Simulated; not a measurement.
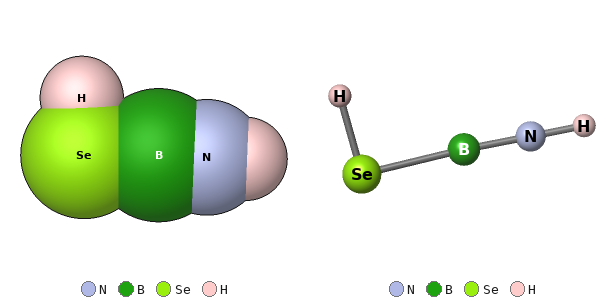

The same structure drawn twice, from different directions.

The computed structure is the end point of a PBE0-D4/def2-TZVP optimisation. No frequency run is at hand to confirm it as a minimum.

Identify the structure.

It has 5 atoms: 1 boron, 2 hydrogen, 1 nitrogen and 1 selenium (BH₂NSe). As SMILES it reads `N=B[SeH]`. All atoms lie on one plane. Coordination: 1 N linear; 1 B linear; 1 Se bent.

The PBE0-D4/def2-TZVP relaxation behind this (5 atoms in its input) needed 17 s of wall time on 2 threads of Arm Neoverse V1. The host was shared, and the program was a development build.
